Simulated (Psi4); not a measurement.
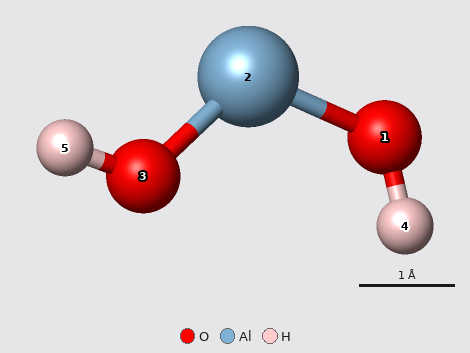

The starting structure (ball-and-stick view, seen at a tilt; atoms are numbered from 1 in the order of the input). Sticks mark near contacts.

# Molecular dynamics, with input and output: AlH2O2 (part 1 of 2)

The run: molecular dynamics of AlH2O2, multiplicity 2. Method and program: CAM-B3LYP/6-31G, UKS (Psi4 1.11).

The geometry comes from this level: PBE0-D4/def2-TZVP.

Input file (alh2o2_ase.py)
```python
import numpy as np
from ase.calculators.psi4 import Psi4
from ase.io import read
from ase import units
from ase.md.velocitydistribution import MaxwellBoltzmannDistribution, Stationary
from ase.md.verlet import VelocityVerlet

mol = read('alh2o2.xyz')
calc = Psi4(atoms=mol, method='cam-b3lyp', basis='6-31G', memory='1600MB', num_threads=1, charge=0, multiplicity=2, label='calc', reference='uks')
mol.calc = calc

MaxwellBoltzmannDistribution(mol, temperature_K=1000.0, rng=np.random.default_rng(479))
Stationary(mol)
dyn = VelocityVerlet(mol, 0.25 * units.fs)
def show():
    ep, ek = mol.get_potential_energy(), mol.get_kinetic_energy()
    print(f'step {dyn.nsteps:3d}  Epot {ep:14.6f}  Ekin {ek:9.6f}  Etot {ep + ek:14.6f} eV  T {mol.get_temperature():7.1f} K')
dyn.attach(show)
dyn.run(15)
```

File alh2o2.xyz
```
5
AlH2O2
O     -1.573500    -0.324600    -0.237500
Al     0.018500    -0.825100     0.065000
O      1.249400     0.348300     0.160000
H     -1.809700     0.595800    -0.359200
H      2.165100     0.131800     0.330400
```

Machine: 1 thread of Intel Xeon (Granite Rapids), 192 GiB of memory available, shared host.

Command:
```bash
python alh2o2_ase.py
```

Output
```
gradient() will perform analytic gradient computation.

   => Loading Basis Set <=

    Name: 6-31G
    Role: ORBITAL
    Keyword: BASIS

         ---------------------------------------------------------
                                   SCF
                              UKS Reference
                        1 Threads,   1525 MiB Core
         ---------------------------------------------------------

  ==> Geometry <==

    Molecular point group: c1
    Full point group: C1

    Geometry (in Angstrom), charge = 0, multiplicity = 2:

       Center              X                  Y                   Z               Mass
    ------------   -----------------  -----------------  -----------------  -----------------
         O           -1.498085811769     0.013759672172    -0.260830367690    15.994914619570
         AL           0.076605201896    -0.481693564156     0.079805840553    26.981538530000
         O            1.326772562843     0.701065931475     0.149759222601    15.994914619570
         H           -1.622242963751     0.962349204646    -0.578035810381     1.007825032230
         H            2.290230522788     0.588772183210     0.204249818402     1.007825032230

  Running in c1 symmetry.

  Rotational constants: A =      1.30987  B =      0.21972  C =      0.18832 [cm^-1]
  Rotational constants: A =  39268.83013  B =   6586.91381  C =   5645.71071 [MHz]
  Nuclear repulsion =   93.065474764568691

  Charge       = 0
  Multiplicity = 2
  Electrons    = 31
  Nalpha       = 16
  Nbeta        = 15

  ==> Algorithm <==

  SCF Algorithm Type is DF.
  DIIS enabled.
  MOM disabled.
  Fractional occupation disabled.
  Guess Type is SAD.
  Energy threshold   = 1.00e-08
  Density threshold  = 1.00e-08
  Integral threshold = 1.00e-12

  ==> Primary Basis <==

  Basis Set: 6-31G
    Blend: 6-31G
    Number of shells: 21
    Number of basis functions: 35
    Number of Cartesian functions: 35
    Spherical Harmonics?: false
    Max angular momentum: 1

  ==> DFT Potential <==

   => LibXC <=

    Version 7.1.2

   => Composite Functional: CAM-B3LYP <=

    CAM-B3LYP Hyb-GGA Exchange-Correlation Functional

    Deriv               =              1
    GGA                 =           TRUE
    Meta                =          FALSE

    Exchange Hybrid     =           TRUE
    MP2 Hybrid          =          FALSE

   => Exchange Functionals <=

    0.3500         Becke 88 [omega = 0.3300]
    0.4600   Short-range recipe for B88 functional - erf [omega = 0.3300]

   => Exact (HF) Exchange <=

    0.4600            HF,LR [omega = 0.3300]
    0.1900               HF

   => Correlation Functionals <=

    0.1900   Vosko, Wilk & Nusair (VWN5)
    0.8100   Lee, Yang & Parr

   => LibXC Density Thresholds  <==

    XC_HYB_GGA_XC_CAM_B3LYP:  1.00E-14

   => Molecular Quadrature <=

    Radial Scheme          =       TREUTLER
    Pruning Scheme         =           NONE
    Nuclear Scheme         =       TREUTLER

    Blocking Scheme        =         OCTREE
    BS radius alpha        =              1
    Pruning alpha          =              1
    Radial Points          =             75
    Spherical Points       =            302
    Total Points           =         109509
    Total Blocks           =            864
    Max Points             =            256
    Max Functions          =             34
    Weights Tolerance      =       1.00E-15

   => Loading Basis Set <=

    Name: (6-31G AUX)
    Role: JKFIT
    Keyword: DF_BASIS_SCF

  ==> Integral Setup <==

  DFHelper Memory: AOs need 0.010 GiB; user supplied 1.026 GiB.
  SCF_SUBTYPE=INCORE selected. In-core MEM_DF algorithm will be used.
  Using in-core AOs.

  ==> MemDFJK: Density-Fitted J/K Matrices <==

    J tasked:                   Yes
    K tasked:                   Yes
    wK tasked:                  Yes
    Omega:                3.300E-01
    Memory [MiB]:              1050
    Algorithm:                 Core
    Schwarz Cutoff:           1E-12
    Mask sparsity (%):       0.6531
    Fitting Condition:        1E-10

   => Auxiliary Basis Set <=

  Basis Set: (6-31G AUX)
    Blend: CC-PVDZ-JKFIT
    Number of shells: 102
    Number of basis functions: 342
    Number of Cartesian functions: 342
    Spherical Harmonics?: false
    Max angular momentum: 3

  Cached 100.0% of DFT collocation blocks in 0.091 [GiB].

  Minimum eigenvalue in the overlap matrix is 5.4175269884E-02.
  Reciprocal condition number of the overlap matrix is 1.4800082660E-02.
    Using symmetric orthogonalization.

  ==> Pre-Iterations <==

  SCF Guess: Superposition of Atomic Densities via on-the-fly atomic UHF (no occupation information).

   -------------------------
    Irrep   Nso     Nmo
   -------------------------
     A         35      35
   -------------------------
    Total      35      35
   -------------------------

  ==> Iterations <==

                           Total Energy        Delta E     RMS |[F,P]|

   @DF-UKS iter SAD:  -393.15764496580846   -3.93158e+02   0.00000e+00
   @DF-UKS iter   1:  -393.63911368563674   -4.81469e-01   2.72281e-02 DIIS/ADIIS
   @DF-UKS iter   2:  -393.18084501466529    4.58269e-01   4.06314e-02 DIIS/ADIIS
   @DF-UKS iter   3:  -393.99850522027526   -8.17660e-01   2.20160e-03 DIIS/ADIIS
   @DF-UKS iter   4:  -394.00042290938325   -1.91769e-03   1.09341e-03 DIIS/ADIIS
   @DF-UKS iter   5:  -394.00098151143197   -5.58602e-04   2.56984e-04 DIIS/ADIIS
   @DF-UKS iter   6:  -394.00103557803237   -5.40666e-05   2.79063e-05 DIIS
   @DF-UKS iter   7:  -394.00103851401974   -2.93599e-06   1.06652e-05 DIIS
   @DF-UKS iter   8:  -394.00103877309209   -2.59072e-07   1.77100e-06 DIIS
   @DF-UKS iter   9:  -394.00103878538312   -1.22910e-08   4.38503e-07 DIIS
   @DF-UKS iter  10:  -394.00103878626129   -8.78174e-10   8.91782e-08 DIIS
   @DF-UKS iter  11:  -394.00103878629363   -3.23439e-11   2.19098e-08 DIIS
   @DF-UKS iter  12:  -394.00103878629523   -1.59162e-12   4.68309e-09 DIIS
  Energy and wave function converged.

  ==> Post-Iterations <==

   Electrons on quadrature grid:
      Nalpha   =   16.0000045801 ; deviation = 4.580e-06
      Nbeta    =   15.0000041582 ; deviation = 4.158e-06
      Ntotal   =   31.0000087383 ; deviation = 8.738e-06

   @Spin Contamination Metric:   1.822782492E-03
   @S^2 Expected:                7.500000000E-01
   @S^2 Observed:                7.518227825E-01
   @S   Expected:                5.000000000E-01
   @S   Observed:                5.000000000E-01

    Orbital Energies [Eh]
    ---------------------

    Alpha Occupied:

       1A    -56.147695     2A    -19.205121     3A    -19.203728
       4A     -4.248437     5A     -2.801279     6A     -2.800797
       7A     -2.798745     8A     -1.057947     9A     -1.047013
      10A     -0.583592    11A     -0.550845    12A     -0.412157
      13A     -0.399696    14A     -0.391193    15A     -0.366793
      16A     -0.265190

    Alpha Virtual:

      17A      0.020699    18A      0.067053    19A      0.073931
      20A      0.167724    21A      0.187796    22A      0.200102
      23A      0.225445    24A      0.337129    25A      0.369959
      26A      0.934604    27A      0.953245    28A      0.962983
      29A      1.015278    30A      1.034613    31A      1.088530
      32A      1.206480    33A      1.222685    34A      1.466066
      35A      1.587648

    Beta Occupied:

       1A    -56.144973     2A    -19.202098     3A    -19.201701
       4A     -4.244166     5A     -2.798304     6A     -2.796284
       7A     -2.794678     8A     -1.051477     9A     -1.040911
      10A     -0.576182    11A     -0.542674    12A     -0.397509
      13A     -0.388926    14A     -0.388166    15A     -0.365910

    Beta Virtual:

      16A     -0.068801    17A      0.038494    18A      0.073273
      19A      0.083715    20A      0.178836    21A      0.191530
      22A      0.210323    23A      0.234326    24A      0.344160
      25A      0.391617    26A      0.938543    27A      0.954779
      28A      0.963873    29A      1.025468    30A      1.037035
      31A      1.091009    32A      1.210421    33A      1.227909
      34A      1.472990    35A      1.591800

    Final Occupation by Irrep:
              A
    DOCC [    15 ]
    SOCC [     1 ]
    NA   [    16 ]
    NB   [    15 ]

  @DF-UKS Final Energy:  -394.00103878629523

   => Energetics <=

    Nuclear Repulsion Energy =             93.0654747645686911
    One-Electron Energy =                -731.0389216169048723
    Two-Electron Energy =                 271.3808877085018594
    DFT Exchange-Correlation Energy =     -27.4084796424608541
    Empirical Dispersion Energy =           0.0000000000000000
    VV10 Nonlocal Energy =                  0.0000000000000000
    Total Energy =                       -394.0010387862952257

  UHF NO Occupations:
  HONO-2 :   14  A 1.9997293
  HONO-1 :   15  A 1.9994616
  HONO-0 :   16  A 1.0000000
  LUNO+0 :   17  A 0.0005384
  LUNO+1 :   18  A 0.0002707
  LUNO+2 :   19  A 0.0000821
  LUNO+3 :   20  A 0.0000080

Computation Completed

Properties will be evaluated at   0.000000,   0.000000,   0.000000 [a0]

Properties computed using the SCF density matrix

 Multipole Moments:

 ------------------------------------------------------------------------------------
     Multipole            Electronic (a.u.)      Nuclear  (a.u.)        Total (a.u.)
 ------------------------------------------------------------------------------------

 L = 1.  Multiply by 2.5417464519 to convert [e a0] to [Debye]
 Dipole X            :          0.2624954            0.5543496            0.8168451
 Dipole Y            :         -1.9441665            1.9042957           -0.0398708
 Dipole Z            :          0.3311914           -0.4249601           -0.0937688
 Magnitude           :                                                    0.8231756

 ------------------------------------------------------------------------------------

	total time  =          2 seconds =       0.03 minutes

         ------------------------------------------------------------
                                   SCF GRAD
         ------------------------------------------------------------

  ==> Geometry <==

    Molecular point group: c1
    Full point group: C1

    Geometry (in Angstrom), charge = 0, multiplicity = 2:
```

The Psi4 run behind this (5 atoms in its input) took 47 s on one thread of Intel Xeon 6975P-C (Granite Rapids). The machine was shared, so the time is rough.
